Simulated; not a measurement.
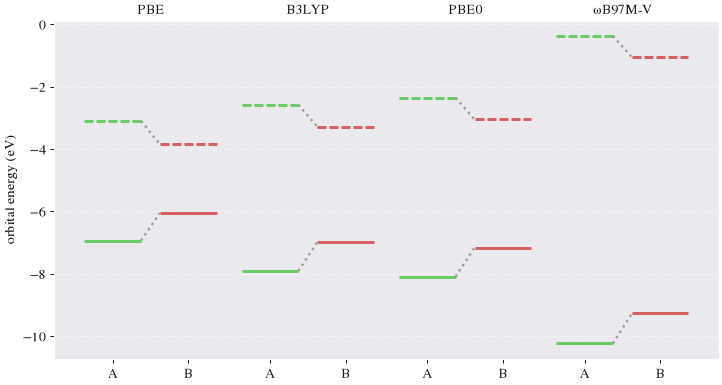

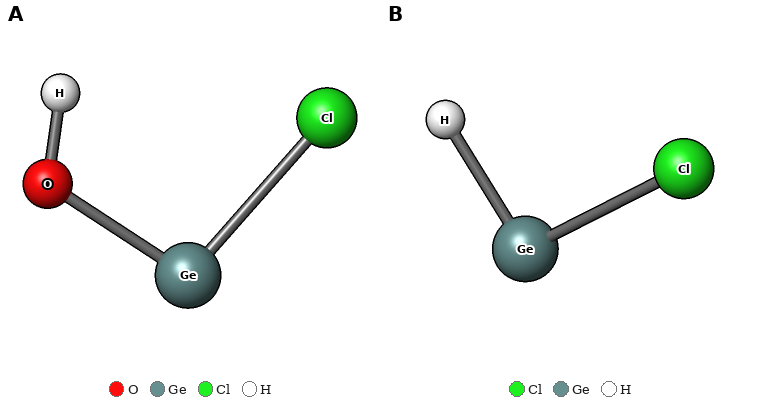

One change: A, GeHOCl (SMILES [OH][Ge][Cl]), becomes B, GeHCl (SMILES [Cl][GeH]). OH on Ge is replaced by H. HOMO (solid) and LUMO (dashed) computed in def2-TZVPP at PBE0-D4/def2-TZVP geometries, both minima by their frequencies, gas phase.

What does the change do to HOMO and LUMO?

PBE: the HOMO rises by 0.89 eV, the LUMO falls by 0.74 eV, and the separation goes from 3.83 to 2.20 eV. B3LYP: the HOMO rises by 0.92 eV, the LUMO falls by 0.70 eV, and the separation goes from 5.33 to 3.71 eV. PBE0: the HOMO rises by 0.93 eV, the LUMO falls by 0.69 eV, and the separation goes from 5.73 to 4.11 eV. ωB97M-V: the HOMO rises by 0.96 eV, the LUMO falls by 0.68 eV, and the separation goes from 9.86 to 8.22 eV.

Do the functionals agree on the effect?

They agree on the direction for both levels; the HOMO shift lies between 0.89 and 0.96 eV and the LUMO shift between −0.74 and −0.68 eV, while the separations themselves differ by up to 6.0 eV between functionals.
